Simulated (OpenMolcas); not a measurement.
## CH₆Si: excited-state calculation (part 1 of 2)

CH₆Si, SMILES C[SiH3], computed with CASSCF/aug-cc-pVDZ (OpenMolcas 26.06).

The geometry comes from this level: PBE0-D4/def2-TZVP.

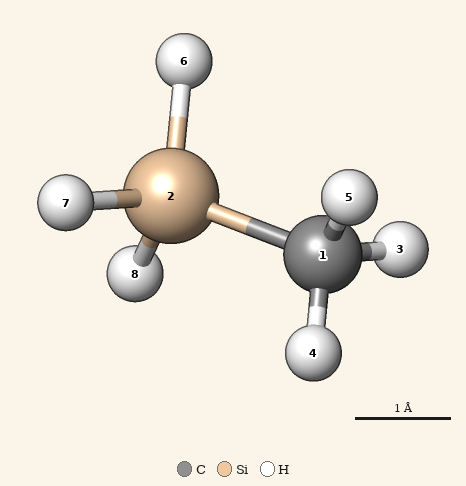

The structure (ball-and-stick view, seen at a tilt; atoms are numbered from 1 in the order of the input).

Key numbers:

| quantity | value |
| --- | --- |
| outcome | converged |
| total energy | −330.267308 hartree |
| CASSCF energy | −330.267308 hartree |
| basis functions | 104 |
| lowest singlet excitation | 7.37 eV |
| hardware | 1 thread of Arm Neoverse V2, 24 GiB of memory available, shared host |
| wall time | 5.1 s |
| peak memory | 0.087 GiB |

Input file:
```
* CH6Si CASSCF
>>> EXPORT MOLCAS_PRINT=2

&GATEWAY
  Coord
  8
  angstrom
  C       -0.181500       0.239740      -0.940300
  Si       0.162420      -0.214550       0.841500
  H       -1.240470       0.112510      -1.175580
  H        0.395470      -0.391420      -1.619800
  H        0.086600       1.280720      -1.133860
  H       -0.624960       0.646220       1.765390
  H        1.605560      -0.040010       1.159870
  H       -0.203110      -1.633210       1.102780
  Basis = aug-cc-pVDZ
  Group = NoSym
  RICD

&SEWARD

&RASSCF
  FileOrb = $CurrDir/step2.RasOrb
  Spin = 1
  Nactel = 8 0 0
  Inactive = 9
  Ras2 = 7
  CIRoot = 4 4 1
  OrbListing = Nothing

&RASSI
  NrOfJobIphs = 1 all
```

Run as:
```bash
export MOLCAS_MEM=1860
pymolcas step5.inp > step5.log
```

Log:
```
--- Start Module: gateway ---

                                              &GATEWAY

                       available to each process: 1.9 GB of memory, 1 thread

++    Symmetry information:
      ---------------------

                    Character Table for C1

                             E
                    a        1  x, y, xy, Rz, z, xz, Ry, yz, Rx, I
--

++    Basis set information:
      ----------------------

      Basis set label: C.AUG-CC-PVDZ.........

      Electronic valence basis set:
      ------------------
      Associated Effective Charge   6.000000 au
      Associated Actual Charge      6.000000 au
      Nuclear Model: Point charge

      Shell  nPrim  nBasis  Cartesian Spherical Contaminant
         s      10       4        X
         p       5       3        X
         d       2       2                 X

      Basis set label: SI.AUG-CC-PVDZ.........

      Electronic valence basis set:
      ------------------
      Associated Effective Charge  14.000000 au
      Associated Actual Charge     14.000000 au
      Nuclear Model: Point charge

      Shell  nPrim  nBasis  Cartesian Spherical Contaminant
         s      13       5        X
         p       9       4        X
         d       2       2                 X

      Basis set label: H.AUG-CC-PVDZ.........

      Electronic valence basis set:
      ------------------
      Associated Effective Charge   1.000000 au
      Associated Actual Charge      1.000000 au
      Nuclear Model: Point charge

      Shell  nPrim  nBasis  Cartesian Spherical Contaminant
         s       5       3        X
         p       2       2        X
--

++    Molecular structure info:
      -------------------------

                    ************************************************
                    **** Cartesian Coordinates / bohr, angstrom ****
                    ************************************************

     Center  Label                x              y              z                     x              y              z
        1      C1              -0.342985       0.453043      -1.776909             -0.181500       0.239740      -0.940300
        2      SI2              0.306929      -0.405441       1.590205              0.162420      -0.214550       0.841500
        3      H3              -2.344149       0.212613      -2.221524             -1.240470       0.112510      -1.175580
        4      H4               0.747330      -0.739677      -3.060978              0.395470      -0.391420      -1.619800
        5      H5               0.163650       2.420210      -2.142685              0.086600       1.280720      -1.133860
        6      H6              -1.181003       1.221179       3.336104             -0.624960       0.646220       1.765390
        7      H7               3.034069      -0.075608       2.191837              1.605560      -0.040010       1.159870
        8      H8              -0.383822      -3.086320       2.083952             -0.203110      -1.633210       1.102780

                    ***************************************
                    *    InterNuclear Distances / bohr    *
                    ***************************************

               1 C1            2 SI2           3 H3            4 H4            5 H5            6 H6
    1 C1       0.000000
    2 SI2      3.535087        0.000000
    3 H3       2.064011        4.683960        0.000000
    4 H4       2.064025        4.683927        3.341972        0.000000
    5 H5       2.064029        4.683940        3.341969        3.341980        0.000000
    6 H6       5.237863        2.812116        5.766918        6.963195        5.767399        0.000000
    7 H7       5.237835        2.812124        6.963192        5.767341        5.766844        4.556077
    8 H8       5.237844        2.812123        5.767405        5.766849        6.963193        4.556086

               7 H7            8 H8
    7 H7       0.000000
    8 H8       4.556095        0.000000

                    *******************************************
                    *    InterNuclear Distances / angstrom    *
                    *******************************************

               1 C1            2 SI2           3 H3            4 H4            5 H5            6 H6
    1 C1       0.000000
    2 SI2      1.870687        0.000000
    3 H3       1.092228        2.478645        0.000000
    4 H4       1.092235        2.478627        1.768496        0.000000
    5 H5       1.092237        2.478634        1.768494        1.768500        0.000000
    6 H6       2.771758        1.488108        3.051721        3.684764        3.051976        0.000000
    7 H7       2.771743        1.488112        3.684763        3.051946        3.051682        2.410972
    8 H8       2.771748        1.488111        3.051979        3.051685        3.684763        2.410977

               7 H7            8 H8
    7 H7       0.000000
    8 H8       2.410982        0.000000

                    **************************************
                    *    Valence Bond Angles / degree    *
                    **************************************
                          Atom centers                 Phi
                      3 H3       1 C1       4 H4       108.11
                      3 H3       1 C1       5 H5       108.11
                      4 H4       1 C1       5 H5       108.11
                      6 H6       2 SI2      7 H7       108.21
                      6 H6       2 SI2      8 H8       108.21
                      7 H7       2 SI2      8 H8       108.21
--

            Nuclear Potential Energy             62.84865597 au

--- Stop Module: gateway /rc=_RC_ALL_IS_WELL_ ---

--- Start Module: seward ---

                                              &SEWARD

                       available to each process: 1.9 GB of memory, 1 thread

               SEWARD will generate:
                  Multipole Moment integrals up to order  2
                  Kinetic Energy integrals
                  Nuclear Attraction integrals (point charge)
                  One-Electron Hamiltonian integrals
                  Velocity integrals
                  Orbital angular momentum around (  0.0979  -0.1294   0.5074 )
                  Velocity quadrupole around (  0.0979  -0.1294   0.5074 )
                  RI decomposed two-electron repulsion integrals stored Cholesky style
                   - acCD auxiliary basis
                   - CD Threshold:   1.00E-04

                   Integrals are discarded if absolute value <: 1.00E-14
                   Integral cutoff threshold is set to       <: 1.00E-16

            Nuclear Potential Energy             62.84865597 au

      Basis set specifications :
      Symmetry species         a
      Basis functions          104

--- Stop Module: seward /rc=_RC_ALL_IS_WELL_ ---

--- Start Module: rasscf ---

                                              &RASSCF

                       available to each process: 1.9 GB of memory, 1 thread

      Header of the ONEINT file:
      --------------------------

      OrdInt status: non-squared

      Cartesian coordinates in angstrom:
      -----------------------------------------------------
      No.  Label        X            Y            Z
      -----------------------------------------------------
       1   C1        -0.18150000   0.23974000  -0.94030000
       2   SI2        0.16242000  -0.21455000   0.84150000
       3   H3        -1.24047000   0.11251000  -1.17558000
       4   H4         0.39547000  -0.39142000  -1.61980000
       5   H5         0.08660000   1.28072000  -1.13386000
       6   H6        -0.62496000   0.64622000   1.76539000
       7   H7         1.60556000  -0.04001000   1.15987000
       8   H8        -0.20311000  -1.63321000   1.10278000
      -----------------------------------------------------
      Nuclear repulsion energy =   62.84865597

++    Wave function specifications:
      -----------------------------

      Number of closed shell electrons          18
      Number of electrons in active shells       8
      Max number of holes in RAS1 space          0
      Max nr of electrons in RAS3 space          0
      Number of inactive orbitals                9
      Number of active orbitals                  7
      Number of secondary orbitals              88
      Spin quantum number                      0.0
      State symmetry                             1
--

++    Orbital specifications:
      -----------------------

      Symmetry species                           1
                                                 a
      Frozen orbitals                            0
      Inactive orbitals                          9
      Active orbitals                            7
      RAS1 orbitals                              0
      RAS2 orbitals                              7
      RAS3 orbitals                              0
      Secondary orbitals                        88
      Deleted orbitals                           0
      Number of basis functions                104
--

++    CI expansion specifications:
      ----------------------------

      Number of CSFs                           490
      Number of spin combinations              630
      Number of determinants                  1225
      Number of root(s) required                 4
      Root chosen for geometry opt.              4
      CI roots used                              1     2     3     4
      weights                                0.250 0.250 0.250 0.250
      highest root included in the CI            4
      max. size of the explicit Hamiltonian    200
--

++    Optimization specifications:
      ----------------------------

      RASSCF algorithm: LK RI/DF
      Maximum number of macro iterations       200
      Maximum number of SX iterations          100
      Threshold for RASSCF energy            1.000E-08
      Threshold for max MO rotation          1.000E-01
      Threshold for max BLB element          1.000E-04
      Level shift parameter                  5.000E-01
      Make Quasi-Newton update
--

      The MO-coefficients are taken from the file:
      step2.RasOrb
      Title: RASSCF average (pseudo-natural) orbitals

      Total molecular charge    0.00

      ************************************************************************************************************************
      *                                            Wave function control section                                             *
      ************************************************************************************************************************

                                         RASSCF iterations: Energy and convergence statistics
                                         ----------------------------------------------------

          iter iter root      energy       change     param      element    value   shift minimum  type update hh:mm:ss
 Nr of preliminary CI iterations:   1
        1   1    5    0  -330.04728750    0.00E+00   4.53E-04   14  39 1  2.45E-05   0.37   0.00    SX    NO    0:00:00
        2   2    4    0  -330.04730366   -1.62E-05*  2.49E-04   14  87 1  1.17E-05   0.37   0.00    SX    NO    0:00:00
        3   1    4    0  -330.04730367   -6.07E-09   1.56E-04   14  39 1 -6.10E-06   0.37   0.00    SX    NO    0:00:00
        4   5    4    0  -330.04730705   -3.38E-06*  1.05E-04   15  35 1 -5.92E-06   0.37   0.00    SX    NO    0:00:00
        5   1    4    0  -330.04730705   -1.69E-09   1.85E-04   15  35 1 -4.11E-06   0.37   2.50    QN   YES    0:00:00
      Convergence after  5 iterations
        6   1    4    0  -330.04730705   -1.61E-09   1.85E-04    9  70 1 -2.52E-06   0.37   2.50    QN   YES    0:00:00

      ************************************************************************************************************************
                                                      Wave function printout:
                       occupation of active orbitals, and spin coupling of open shells (u,d: Spin up or down)
      ************************************************************************************************************************

      Note: transformation to natural orbitals
      has been made, which may change the order of the CSFs.

      printout of CI-coefficients larger than  0.05 for root  1
      energy=    -330.267308
      conf/sym  1111111     Coeff  Weight
             1  2222000   0.99529 0.99060
            59  u22200d  -0.06015 0.00362

      printout of CI-coefficients larger than  0.05 for root  2
      energy=    -329.996358
      conf/sym  1111111     Coeff  Weight
             2  222ud00   0.91394 0.83529
             4  222u0d0   0.08121 0.00660
             7  222u00d  -0.39345 0.15480

      printout of CI-coefficients larger than  0.05 for root  3
      energy=    -329.963424
      conf/sym  1111111     Coeff  Weight
             2  222ud00   0.40120 0.16096
             4  222u0d0  -0.11901 0.01416
             7  222u00d   0.90655 0.82184

      printout of CI-coefficients larger than  0.05 for root  4
      energy=    -329.962138
      conf/sym  1111111     Coeff  Weight
             4  222u0d0   0.98517 0.97055
             7  222u00d   0.14190 0.02013
            59  u22200d   0.05175 0.00268

      Natural orbitals and occupation numbers for root  1
      sym 1:   1.999386   1.999592   1.999916   1.999790   0.000496   0.000212   0.000607

      Natural orbitals and occupation numbers for root  2
      sym 1:   1.999372   1.999121   1.999767   1.021515   0.979054   0.000492   0.000680

      Natural orbitals and occupation numbers for root  3
      sym 1:   1.998876   1.999345   1.999649   1.012399   0.001524   0.000261   0.987946

      Natural orbitals and occupation numbers for root  4
      sym 1:   1.996603   1.998522   1.999642   1.068124   0.001441   0.932281   0.003387

      ************************************************************************************************************************
      *                                                    Final results                                                     *
      ************************************************************************************************************************
```
